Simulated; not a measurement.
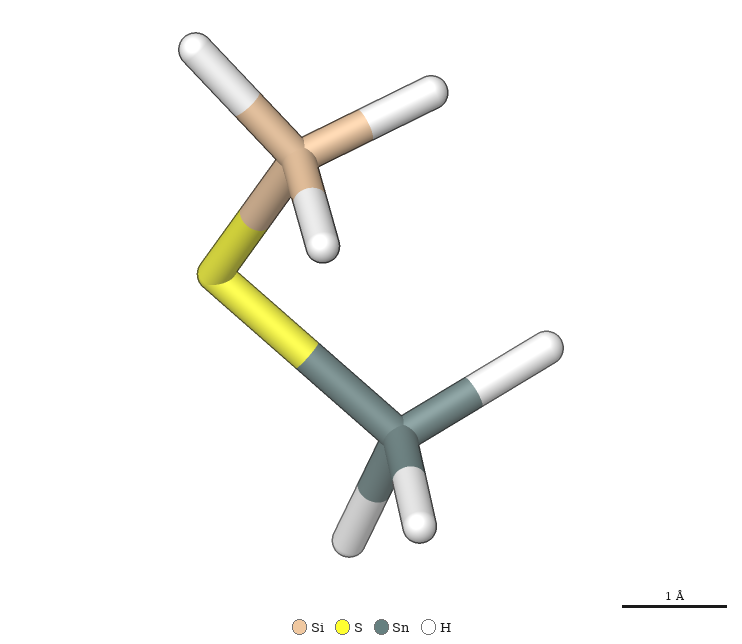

Starting geometry of the run.

The calculation was set up as follows.

```yaml
crystal:
  periodic: [false, false, false]
  atoms:
    - {symbol: Si, position_ang: [-0.811376, 1.123179, -0.997606]}
    - {symbol: S, position_ang: [1.212808, 0.492989, -0.807886]}
    - {symbol: Sn, position_ang: [0.924440, -1.119433, 0.957311]}
    - {symbol: H, position_ang: [-1.700905, -0.012148, -1.360641]}
    - {symbol: H, position_ang: [-0.842923, 2.144867, -2.072568]}
    - {symbol: H, position_ang: [-1.316212, 1.715403, 0.269823]}
    - {symbol: H, position_ang: [2.480652, -1.740659, 1.246753]}
    - {symbol: H, position_ang: [-0.152168, -2.327851, 0.421428]}
    - {symbol: H, position_ang: [0.294084, -0.322647, 2.326385]}
basis:
  gaussian: {orbitals: def2-SVP}
hamiltonian: {xc: {name: PBE}}
md: {timestep: 0.5 fs, n_steps: 20, ensemble: nvt_nose_hoover, temperature: 1000, initial_velocities: maxwell_boltzmann, seed: 928}
```

It was started with:

```sh
dft run in.yaml --threads 2 --pin off --events-out ev --progress --plain --max-ram 4352MiB
```

Result (its end):

```
mean field -24626.76412598 eV, -905.0168890095 hartree, gradient 1.1e-5 eV, S^2 0.000000; 1 other end points of the search recorded, 0 dependent functions left out
the calculation of the forces begins
reference -24626.76416910 eV, -905.0168905942 hartree; 29, 29 occupied and 63, 63 virtual orbitals, 1040 factors
md step    20: t =    10.00 fs  T =   411.2 K  F+E_penalty+E_count = -24626.76412598 eV  E_kin = 0.372104 eV  conserved = -24626.39312187 eV  (25 SCF iters)
Total energy: -24626.76416910 eV, -905.0168905942 hartree
Atom 0 at    -0.778666     1.089695    -0.998748 Å, force    -1.880766     0.485913     1.225573 eV/Å
Atom 1 at     1.217786     0.510340    -0.819386 Å, force     1.081759    -0.223804    -0.572005 eV/Å
Atom 2 at     0.917316    -1.113644     0.956714 Å, force    -0.228856    -1.714768     0.306830 eV/Å
Atom 3 at    -1.854528     0.008044    -1.093985 Å, force     0.457670     0.050256    -0.585855 eV/Å
Atom 4 at    -1.004590     2.315284    -1.808232 Å, force     0.198300    -0.106613    -0.758910 eV/Å
Atom 5 at    -1.257048     1.682195     0.304771 Å, force     0.168120    -0.026866     0.320356 eV/Å
Atom 6 at     2.455364    -1.987463     1.141554 Å, force    -0.268765     0.705641     0.156565 eV/Å
Atom 7 at     0.007676    -2.657923     0.470328 Å, force     0.182759     1.226999     0.213256 eV/Å
Atom 8 at     0.184981    -0.203857     2.284578 Å, force     0.289779    -0.396760    -0.305810 eV/Å
Dipole moment:    -0.021021    -0.140168     0.184242 e Å
```

The run converged.

Timing: the run behind this (9 atoms in its input) took 33 s of wall time on 2 threads of Arm Neoverse V1. The host was shared with other jobs. The program was a development build.
